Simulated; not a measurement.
## Electronic structure of C₂H₉ClSi₂ in real space

The calculation's input:

```
crystal:
  periodic: [false, false, false]
  atoms:
    - {symbol: C, position_ang: [0.778029, 0.369451, 0.671069]}
    - {symbol: C, position_ang: [0.838702, -1.188433, -2.012374]}
    - {symbol: Cl, position_ang: [3.620929, -0.552142, -0.524137]}
    - {symbol: Si, position_ang: [1.587019, -1.010024, -0.301992]}
    - {symbol: Si, position_ang: [1.213903, 0.202014, -3.240250]}
    - {symbol: H, position_ang: [-0.291129, 0.150888, 0.830553]}
    - {symbol: H, position_ang: [0.859763, 1.326486, 0.132937]}
    - {symbol: H, position_ang: [1.256787, 0.485516, 1.655672]}
    - {symbol: H, position_ang: [1.516366, -2.295574, 0.446349]}
    - {symbol: H, position_ang: [-0.257002, -1.265794, -1.888517]}
    - {symbol: H, position_ang: [1.175420, -2.140660, -2.457192]}
    - {symbol: H, position_ang: [0.309508, 0.092366, -4.423209]}
    - {symbol: H, position_ang: [0.984235, 1.531345, -2.601046]}
    - {symbol: H, position_ang: [2.625015, 0.127531, -3.706736]}
basis:
  gaussian: {orbitals: def2-SVPD}
hamiltonian: {xc: {name: PBE0}}
output: {forces: true, orbitals: {seedname: orbitals}}
```

Run with:

```sh
dft run input.yaml --threads 2 --pin off --max-ram 4350MiB --events-out events.jsonl --progress --plain --runs-dir runs
```

Geometry: B3LYP-D3(BJ)/def2-SVP.

Level of theory: isolated molecule in a Gaussian basis; Kohn-Sham density functional theory, functional PBE0.

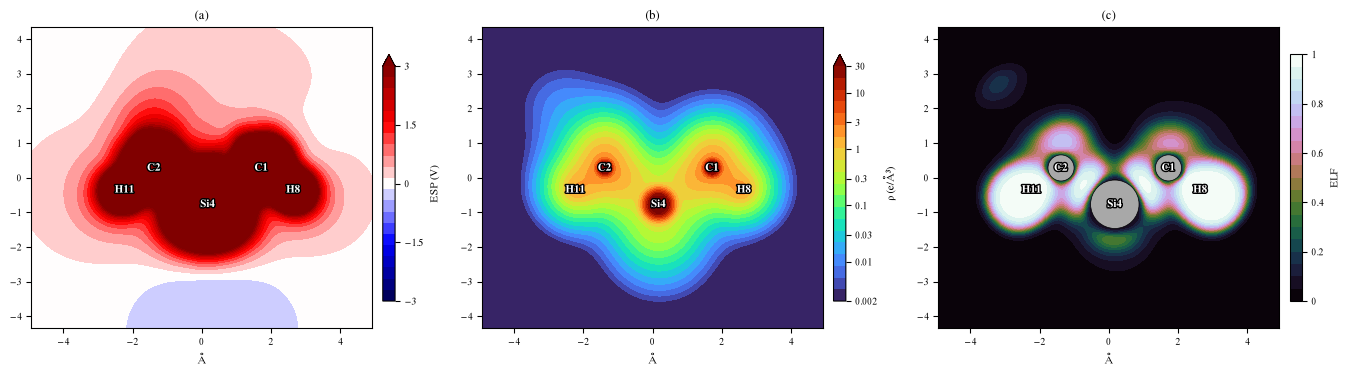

Figure 1. (a) electrostatic potential; (b) total electron density; (c) ELF on the plane of atoms Si4, C1 and H8. Grey discs cover the atomic cores in the ELF map.

Q: Interpret the plot.

A:
- The plane passes through C, Si and H nuclei.
- C–Si (1.87 Å): ρ is about 0.97 e/Å³ halfway; the ELF peaks at about 0.95 between the atoms, as expected for a covalent bond.
- C–H (1.10 Å): the density is about 1.9 e/Å³ at the midpoint; the ELF climbs to about 1 towards the hydrogen, as it does in any bond to H; a covalent bond by its length.
- In this plane, outside the dense part of the molecule, the potential is most negative (−0.4 V) near Cl3, which lies off the plane.

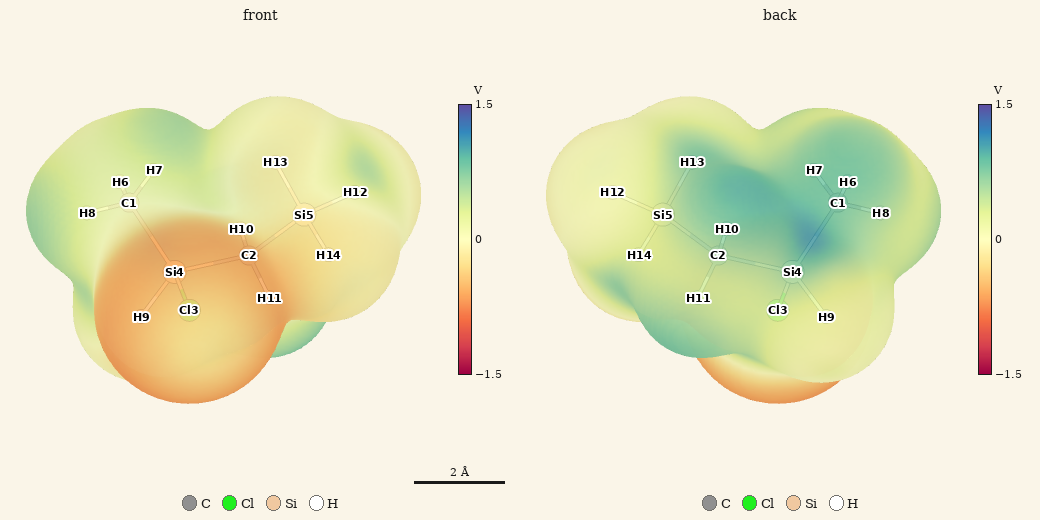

Figure 2. The molecular electrostatic potential painted on the density surface at 0.001 e/bohr³, seen from the front and from behind; the colour scale runs from red (negative) to blue (positive).

Q: Where is the surface potential most negative and most positive?

A: The most negative region (about −0.7 V) lies over Cl3, the most positive (about +1.0 V) over Si4 and H10.

Q: How polar is the molecule by this calculation?

A: Its dipole moment is 2.32 D.

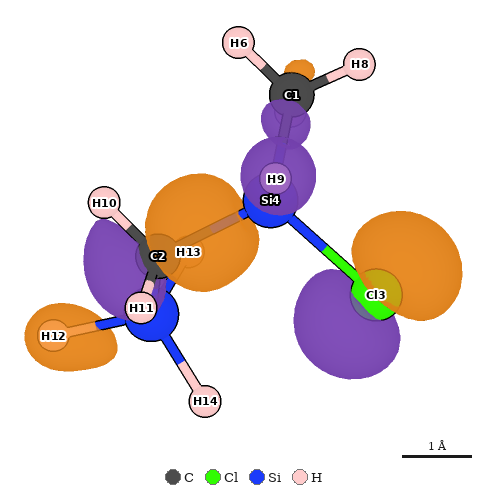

Figure 3. The HOMO at ±0.15 Å⁻³ᐟ² (orange and purple are the two phases), seen at an oblique angle.

Q: Where does this orbital lie, and at what energy?

A: By Hirshfeld shares it lies mainly on Cl3 (about 40 %), C2 (about 20 %), Si4 (about 15 %) and Si5 (about 5 %). Its energy is −8.57 eV.

Time and hardware: the run behind this (14 atoms in its input) took 8.4 s of wall time on 2 threads of Arm Neoverse V1. The host was shared, so the time is rough. The program was a development build.
